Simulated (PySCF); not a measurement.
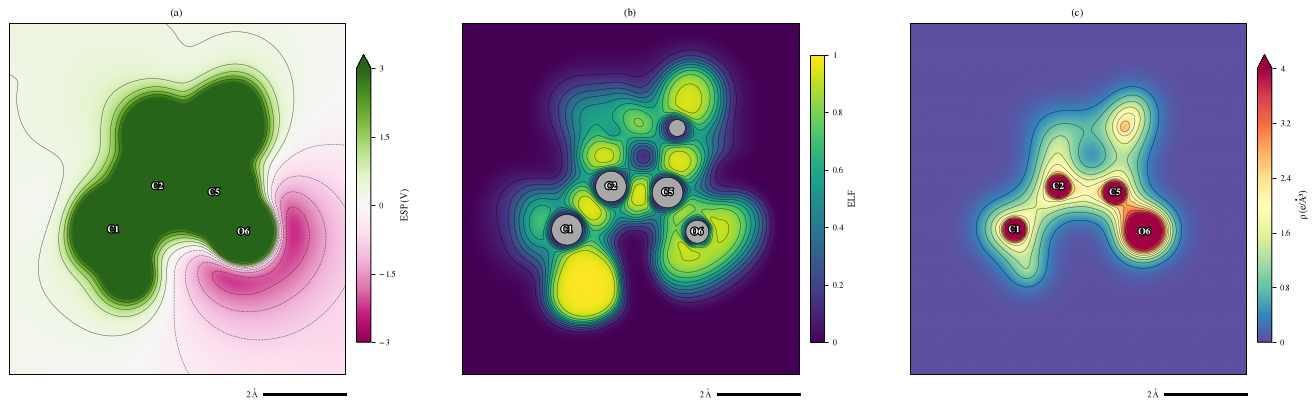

Figure 1: C5H6O (SMILES CC1=CCC1=O). (a) electrostatic potential; (b) ELF; (c) electron density on the plane of atoms C2, C5 and O6. Grey discs cover the atomic cores in the ELF map.

Geometry: GFN2-xTB, MD frame at 250 fs, 600 K.

Method: PBE0/pcSseg-1, SCF density, gas phase, non-relativistic (PySCF).

```xyz
12

C     1.8211   -0.0246    0.0053
C     0.3036   -0.1235   -0.0935
C    -0.6125   -0.6824    0.7552
C    -1.8904    0.0079    0.0587
C    -0.6196    0.7975   -0.6168
O    -0.5005    1.8782   -1.1528
H     2.2840    1.0175   -0.1880
H     2.4354   -0.6474   -0.7078
H     2.0533   -0.1491    1.0808
H    -0.4837   -1.2691    1.6894
H    -2.4859   -0.5976   -0.5997
H    -2.4764    0.5764    0.7181
```

Describe what can be read from this map.

Answer.
- Atoms in the plane: C and O.
- C–O (1.21 Å): ρ at the midpoint is about 3.2 e/Å³; the ELF peaks at about 0.85 between the atoms: a short, multiple covalent bond.
- C–C (1.52 Å): ρ is about 1.6 e/Å³ halfway; the ELF peaks at about 0.95 between the atoms; a covalent bond.
- The ELF also peaks beside O6, away from the bonds: lone-pair regions.
- Outside the dense part of the molecule the potential is most negative (−2.3 V) near O6.

Run time: the PBE0/pcSseg-1 NMR shielding run behind this (12 atoms in its input) took 35 s on one thread (processor not recorded).
